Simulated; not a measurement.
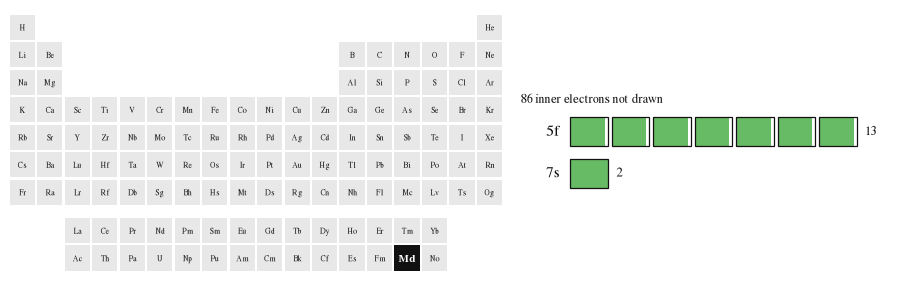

*Left, the place of mendelevium in the periodic table; right, the outer shells as the input fills them: a box for each of the 2l + 1 orbitals, shaded by the share of the shell that is filled, with the electron count at the right.*

# Md: atomic calculation

- system: the neutral mendelevium atom in the configuration [Rn] 5f13 7s2 (high spin).
- method: scalar-relativistic Kohn-Sham, PBE, spin-polarised, spherical densities, finite nucleus (the in-house radial solver)

## Input file
```
Z 101
configuration [Rn] 5f13 7s2
relativity scalar-relativistic
functional pbe,pbe
spin polarised
nucleus finite rms 5.8921 fm
c 137.035999084
history 1
mixing 0.5
max_iterations 67
```

Energies in input and log are in hartree, lengths in bohr (the nuclear radius in fm).

Launched within a batch (the task file carries these settings):
```bash
python <driver script> task.json out
```

## The program's output
```
1s      1   1.0000       -5373.10415550
2s      1   1.0000       -1042.55671159
2p      1   3.0000        -834.09918709
3s      1   1.0000        -270.77350452
3p      1   3.0000        -214.10629384
3d      1   5.0000        -171.84801068
4s      1   1.0000         -72.50446372
4p      1   3.0000         -54.06672942
4d      1   5.0000         -37.96208932
4f      1   7.0000         -21.78093694
5s      1   1.0000         -16.67742431
5p      1   3.0000         -10.75000129
5d      1   5.0000          -5.21351956
5f      1   7.0000          -0.20975865
6s      1   1.0000          -2.27667853
6p      1   3.0000          -0.93569443
7s      1   1.0000          -0.15045852
1s      2   1.0000       -5373.10415780
2s      2   1.0000       -1042.55651926
2p      2   3.0000        -834.09898050
3s      2   1.0000        -270.76808943
3p      2   3.0000        -214.10047915
3d      2   5.0000        -171.84339737
4s      2   1.0000         -72.50104200
4p      2   3.0000         -54.06393484
4d      2   5.0000         -37.95892966
4f      2   7.0000         -21.77581070
5s      2   1.0000         -16.66166728
5p      2   3.0000         -10.73005536
5d      2   5.0000          -5.19077211
5f      2   6.0000          -0.18863364
6s      2   1.0000          -2.25765709
6p      2   3.0000          -0.92293525
7s      2   1.0000          -0.14902921
Etot -35608.41649084149
Ekin 43749.957088061106
Encl -91882.15331050147
Eh 13084.690806105289
Exc -560.911074506414
err 1.4712311277096927e-08
it 53
```

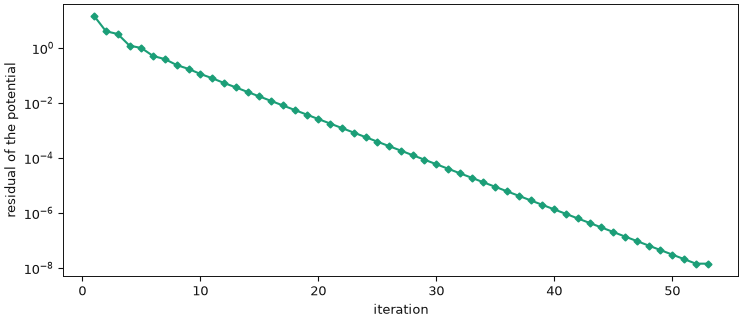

*Convergence: residual of the potential against the iteration.*

The residual falls almost steadily, with no more than small rises or pauses. It goes from 15 to 1.5×10⁻⁸ in 53 steps.

## Outcome

| quantity | value |
| --- | --- |
| outcome | converged |
| total energy | −35608.4165 hartree |
| kinetic energy | 43749.9571 hartree |
| electron–nucleus energy | −91882.1533 hartree |
| Hartree energy | 13084.6908 hartree |
| exchange–correlation energy | −560.911075 hartree |
| radius at density 0.001 e/bohr³ | 4.98 bohr |
| SCF iterations | 53 |
| hardware | 1 thread of Intel Xeon, 108 GiB of memory available, shared host |
| wall time | 1 s |

## What is odd here

A numerical setting was moved from its usual value: mixing history nhist = 1, mixing factor beta = 0.5. The program ran to the end, and its total energy equals that of the same run with the usual input (−35608.41649 hartree) within 10⁻⁵ hartree, so the oddity leaves no trace in it.
